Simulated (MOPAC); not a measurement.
# Excited-state calculation, with input and output: CuBr

System: CuBr, SMILES [Cu][Br].
Method: PM6-D3H4X, closed shell, dispersion D3H4X, COSMO solvent acetone (MOPAC 23.2.5).

The geometry comes from this level: GFN2-xTB.

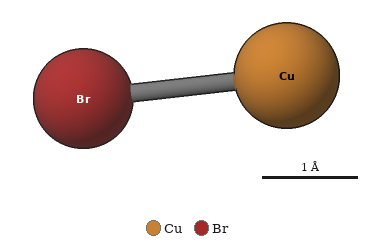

The structure (ball-and-stick view, seen at an oblique angle). Sticks mark near contacts.

The input (calc.mop):
```
PM6-D3H4X 1SCF SINGLET ROOT=2 EPS=20.5 N**2=1.846 C.I.=(7,2) MECI CISD AUX(PRECISION=9) THREADS=1
BrCu charge 0

Cu     0.925860    -0.328600     0.466600
Br    -0.925860     0.328600    -0.466600
```

Machine: 1 thread of AMD EPYC (Zen 4), 64 GiB of memory available, shared host.

Launch command:
```bash
mopac calc.mop
```

The program's output:
```
MOPAC v23.2.5
PM6-D3H4X CALCULATION RESULTS

 *  PM6-D3H4   - CORRECT DISPERSION AND HYDROGEN BOND TERMS USING THE D3H4 METHOD
 *  CISD       - C.I. USES 1 AND 2 ELECTRON EXCITATIONS
 *  SINGLET    - SPIN STATE DEFINED AS A SINGLET
 *  C.I.=(N,M) - 2 DOUBLY FILLED LEVELS USED IN A C.I. INVOLVING 7 M.O.'S
 *  ROOT       - IN A C.I. CALCULATION, ROOT "2" TO BE OPTIMIZED.
 *  EPS=20.5   - USE COSMO IMPLICIT SOLVATION MODEL
 *  N**2=1.846 - USED IN COSMO-CI
 *  1SCF       - DO 1 SCF AND THEN STOP
 *  THREADS=1  - MULTI-THREADING NOT USED
 *  AUX        - OUTPUT AUXILIARY INFORMATION
 *  MECI       - M.E.C.I. WORKING TO BE PRINTED
PM6-D3H4X 1SCF SINGLET ROOT=2 EPS=20.5 N**2=1.846 C.I.=(7,2) MECI CISD AUX(PRECISION=9) THREADS=1
 BrCu charge 0

   ATOM   CHEMICAL          X               Y               Z
  NUMBER   SYMBOL      (ANGSTROMS)     (ANGSTROMS)     (ANGSTROMS)

     1      Cu          0.92586000  *  -0.32860000  *   0.46660000  *
     2      Br         -0.92586000  *   0.32860000  *  -0.46660000  *

          CARTESIAN COORDINATES

    NO.       ATOM           X           Y           Z

     1        Cu          0.9259     -0.3286      0.4666
     2        Br         -0.9259      0.3286     -0.4666

           Empirical Formula: Cu Br  =     2 atoms

      MOLECULAR POINT GROUP   :   C*v

 SINGLET STATE CALCULATION

      RHF CALCULATION, NO. OF DOUBLY OCCUPIED LEVELS = 9

          DEGENERATE ENERGY LEVELS DETECTED IN MECI
          SOME OF THESE LEVELS WOULD BE TREATED BY MECI,
          WHILE OTHERS WOULD NOT.  THIS WOULD RESULT IN
          NON-REPRODUCIBLE ELECTRONIC ENERGIES.

  EIGENVALUES OF ACTIVE SPACE
   -9.7458   -9.7458    0.7991  114.9116  115.0669  115.0669  115.6387

  EIGENVALUES BELOW ACTIVE SPACE
  -13.5177  -12.2730  -12.2730  -11.6441  -11.6441  -10.5292

  EIGENVALUES ABOVE ACTIVE SPACE
  115.6387  124.9588  125.0433  125.0433

          JOB STOPPED. TO CONTINUE, SPECIFY "GEO-OK".

 *                                                                            *
 *     Error and normal termination messages reported in this calculation     *
 *                                                                            *
 * JOB STOPPED. TO CONTINUE, SPECIFY "GEO-OK".                                *
 * JOB ENDED NORMALLY                                                         *
 *                                                                            *

 TOTAL JOB TIME:             0.02 SECONDS

 == MOPAC DONE ==
```

Outcome:

- outcome: refused by the program
- basis functions: 18

The program refused the input: “JOB STOPPED. TO CONTINUE, SPECIFY "GEO-OK".”
